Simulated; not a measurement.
C$_{2}$H$_{5}$NO and related structures: several calculations on one system

## 1. Relaxation

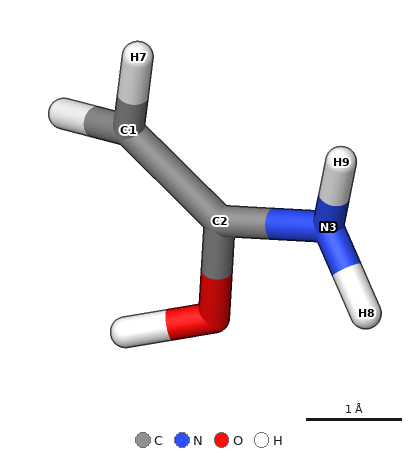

C₂H₅NO, before the relaxation. The picture is a stick view, seen at a tilt.

It is one of the separated products of a reaction.

These are results of RKS PBE0-D4/def2-TZVP, not measurements.

The input:
```yaml
crystal:
  periodic: [false, false, false]
  atoms:
    - {symbol: C, position_ang: [0.712542, -0.750221, 0.332625]}
    - {symbol: C, position_ang: [0.032811, 0.044487, -0.532288]}
    - {symbol: N, position_ang: [-0.869414, -0.378377, -1.449881]}
    - {symbol: O, position_ang: [0.178531, 1.378664, -0.588872]}
    - {symbol: H, position_ang: [0.506452, 1.688001, 0.265807]}
    - {symbol: H, position_ang: [1.636571, -0.394359, 0.769769]}
    - {symbol: H, position_ang: [0.525891, -1.814812, 0.345308]}
    - {symbol: H, position_ang: [-1.596100, 0.266303, -1.709941]}
    - {symbol: H, position_ang: [-1.096252, -1.355323, -1.472924]}
basis:
  gaussian: {orbitals: def2-TZVP}
hamiltonian: {xc: pbe0, dispersion: d4}
relax: {f_tol: 0.005, max_steps: 200}
```

Q: Where does the relaxation end?

A: The largest move after the best rigid fit is that of H6, 0.25 Å. By element the largest moves are H 0.25 Å, O 0.11 Å, C 0.06 Å, N 0.06 Å. Near-neighbour distances that change, for instance: C2–N3 1.355 → 1.376 Å, C1–C2 1.357 → 1.338 Å, C2–O4 1.343 → 1.355 Å, O4–H5 0.966 → 0.961 Å. Bond angles that change, for instance: H8–N3–H9 117.1° → 113.4°, C2–N3–H9 118.0° → 114.7°, C2–N3–H8 117.2° → 114.0°. Among other motions, groups turn about C2–O4 by about 20°. The energy falls by 8.01 kJ/mol in 10 geometry steps. The largest force component goes from 1 to 0.002 eV/Å.

History of the run:

```csv
step,"E − E(0), kJ/mol","largest force component, eV/Å"
0,0.00,1.0190
1,-4.69,0.5356
2,-6.39,0.2444
3,-7.25,0.1390
4,-7.44,0.2289
5,-7.82,0.1090
6,-7.88,0.1667
7,-7.95,0.0655
8,-8.01,0.0233
9,-8.01,0.0127
10,-8.01,0.0020
```

The structure at the end:

```xyz
9

C     0.7413   -0.7550    0.2753
C     0.0199    0.0335   -0.5301
N    -0.8526   -0.3835   -1.5090
O     0.0867    1.3871   -0.5309
H     0.6877    1.6596    0.1675
H     1.4776   -0.3373    0.9481
H     0.6288   -1.8289    0.2457
H    -1.6168    0.2526   -1.6744
H    -1.1417   -1.3437   -1.4326
```

The end point in the same view:

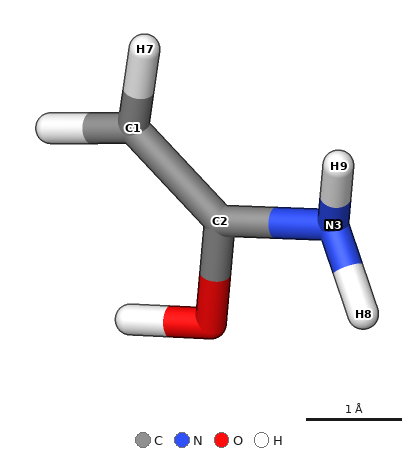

## 2. Relaxation

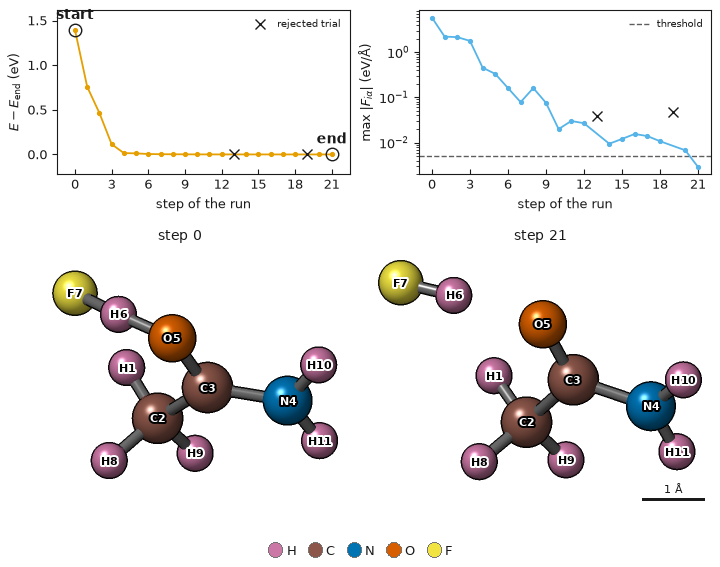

First and last geometry of a relaxation of C2H6FNO (started from a transition state, displaced along its imaginary mode), with the history of the run. Style: ball-and-stick. Shown from a free direction.

All numbers below come from RKS PBE0-D4/def2-TZVP. Set-up: force threshold 0.005 eV/Å; at most 200 steps.

Question: What do the curves and the structures tell?

Answer: It converged. The energy falls by 1.393 eV in 19 accepted moves (21 points after the start). The largest force component goes from 5.8 to 0.0029 eV/Å. The line search rejected the trial steps at points 13, 19 of the run, counted from 0. The atom that moves furthest after the best rigid fit is F7 (0.79 Å). Largest moves by element: F 0.79 Å, H 0.50 Å, O 0.34 Å, C 0.17 Å, N 0.11 Å. Near-neighbour distances that change, for instance: O5–H6 1.120 → 1.578 Å, H6–F7 1.227 → 0.956 Å, H1–C2 0.984 → 1.090 Å, C3–O5 1.253 → 1.226 Å. Bonds break: O5–H6 (1.12 → 1.58 Å). Bond angles that change, for instance: H1–C2–H9 124.2° → 110.2°, H1–C2–C3 99.7° → 109.0°, C2–C3–N4 124.4° → 116.9°. The run took of the order of 2.8 core-minutes on a shared host.

## 3. Reaction

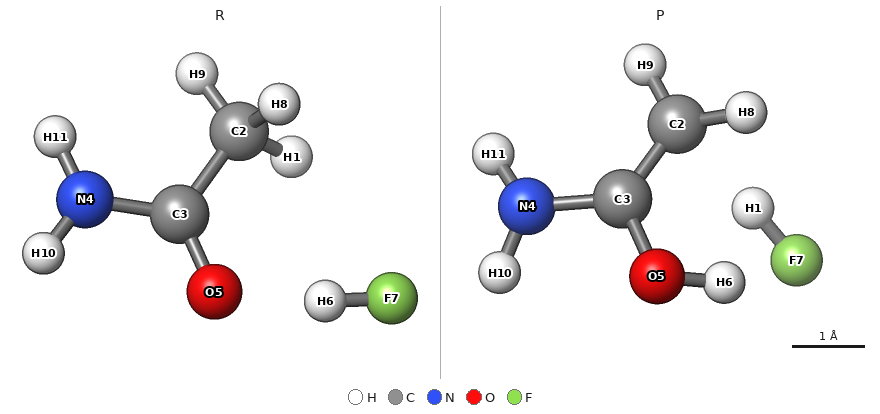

Reactant (R) and product (P) of one elementary step of C2H6FNO. The picture is a ball-and-stick view, seen at a tilt.

Stationary points at PBE0-D4/def2-TZVP, single-point energies with PBE-QIDH (def2-TZVPP where no basis is named). The energies are electronic, without zero-point or thermal terms, and both ends are the minima reached downhill from the saddle, with any fragments still in contact.

R:
```xyz
11

H     0.2037   -0.4804    1.5626
C     0.4715   -0.7641    0.5453
C    -0.2529    0.1302   -0.4178
N    -0.8018   -0.4554   -1.4954
O    -0.3336    1.3425   -0.2538
H     0.2710    1.8800    1.1007
F     0.6501    2.0785    1.9560
H     1.5441   -0.5873    0.4386
H     0.2667   -1.8220    0.3828
H    -1.2751    0.1222   -2.1695
H    -0.7438   -1.4442   -1.6495
```

P:
```xyz
11

H     0.0208    0.2524    1.7632
C     0.7128   -0.7490    0.3347
C     0.0358    0.0461   -0.5320
N    -0.8597   -0.3768   -1.4560
O     0.1778    1.3809   -0.5839
H     0.4998    1.6887    0.2736
F    -0.0795    1.0514    2.2807
H     1.6332   -0.3917    0.7782
H     0.5293   -1.8142    0.3432
H    -1.5868    0.2665   -1.7185
H    -1.0835   -1.3543   -1.4832
```

Question: What is the transition state like, and how high is the barrier?

Answer: From R over the saddle to P, bonds form: H1–F7 (2.63 → 1.17 → 0.96 Å), O5–H6 (1.58 → 1.02 → 0.97 Å). Bonds break: H1–C2 (1.09 → 1.39 → 1.88 Å), H6–F7 (0.96 → 1.50 → 2.18 Å). The saddle has one imaginary mode, 1074i cm⁻¹. With PBE-QIDH the barrier is 1.60 eV from R and 0.33 eV from P, and P lies 1.27 eV above R. By Pauling bond orders of the changing bonds the saddle lies closer to P, the higher end, as Hammond's postulate suggests.

Saddle geometry:

```xyz
11

H     0.2842    0.1601    1.5698
C     0.5701   -0.7059    0.5183
C    -0.0718    0.0881   -0.4569
N    -0.8548   -0.3836   -1.4214
O    -0.0044    1.3897   -0.3967
H     0.2000    1.5983    0.5829
F     0.2388    1.2303    2.0393
H     1.6339   -0.4924    0.6114
H     0.3367   -1.7652    0.5057
H    -1.4343    0.2487   -1.9467
H    -0.8985   -1.3680   -1.6056
```

The saddle point in the same view, with dashed sticks for the bonds that form or break:

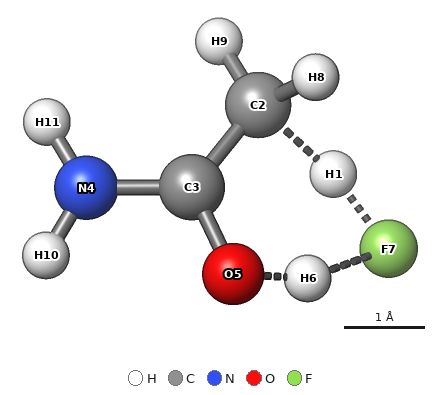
